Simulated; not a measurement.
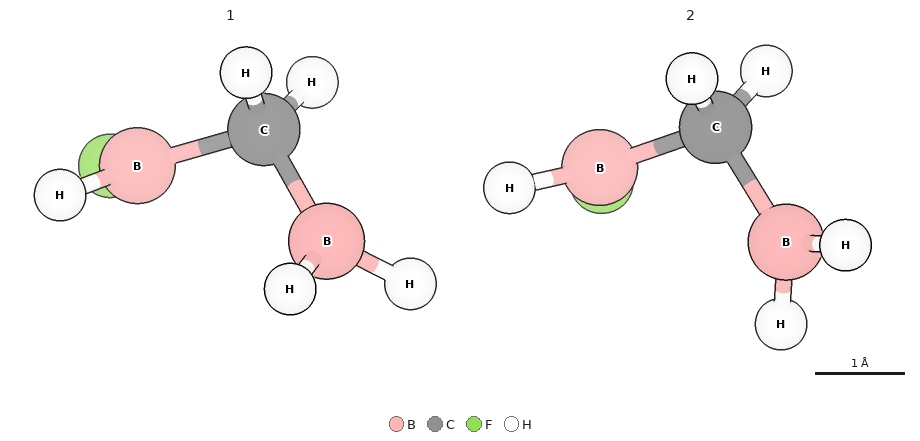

Two geometries of CH5B2F, drawn at one scale. One is the start of a relaxation, the other its converged end. Style: ball-and-stick. Shown at a tilt.

Method: RKS PBE0-D4/def2-SVP. Settings: no spin polarisation; force threshold 0.015 eV/Å; at most 40 steps.

### Which of the two is the end point?

Structure 1 is the relaxed one. The run was meant to prepare an end point of a later path (torsion) calculation, from a guessed geometry; whether the relaxed structure still is that end point isn't judged here. The largest move after the best rigid fit is that of an H atom, 1.19 Å. Largest moves by element: H 1.19 Å, F 0.41 Å, C 0.21 Å, B 0.09 Å. Among the contacts that change: B–H 1.169 → 1.209 Å, C–H 1.088 → 1.108 Å, B–C 1.569 → 1.553 Å, B–F 1.317 → 1.325 Å. Among the angles between lasting bonds that change: B–C–H 109.3° → 102.7°, B–C–H 111.0° → 106.0°, B–C–H 110.8° → 114.9°. Among other motions, groups turn about B–C by about 75°. After 24 accepted moves (27 points after the start) the energy has fallen by 21.7 kJ/mol. Largest force component: 1.3 eV/Å at the start, 0.0053 eV/Å at the end. The line search rejected the trial steps at points 9, 12, 15 of the run, counted from 0.

Time and hardware: the PBE0-D4/def2-SVP relaxation behind this (9 atoms in its input) took 73 s of wall time on one thread (processor not recorded). Command: `dft run input.yaml --threads 1 --pin off --max-ram 2048MiB --backend cpu --events-out ev --progress --plain --runs-dir out`. The program was a development build.
